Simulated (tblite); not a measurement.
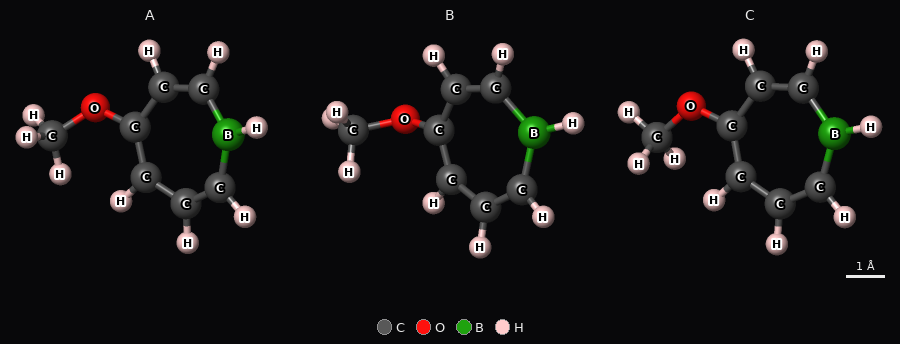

3 geometries from one relaxation of C7H9BO, in shuffled order. The picture is a ball-and-stick view, seen at a tilt.

Level of theory: GFN2-xTB geometry optimisation, gas phase (tblite 0.8.0). 

Q: Order the frames from highest to lowest energy.

A: B, A, C. They are steps 0, 60, 132, at +0.755 eV, +0.130 eV relative to the last. Over 132 geometry steps the energy falls by 0.755 eV. An H atom moves most after the best rigid fit: 1.40 Å. By element the largest moves are H 1.40 Å, O 0.80 Å, C 0.42 Å, B 0.14 Å. Some distances before and after: C–C 1.474 → 1.410 Å, B–C 1.581 → 1.529 Å, B–C 1.563 → 1.519 Å, C–C 1.464 → 1.426 Å. Bond angles that change, for instance: O–C–C 111.1° → 121.9°, O–C–C 118.4° → 109.3°, O–C–H 113.7° → 105.3°. Groups turn about C–O by about 75°, B–C by about 20°, B–C by about 20°. The run took 2.6 s on 1 thread of Intel(R) Xeon(R) Processor @ 2.50GHz, with other jobs on the host.
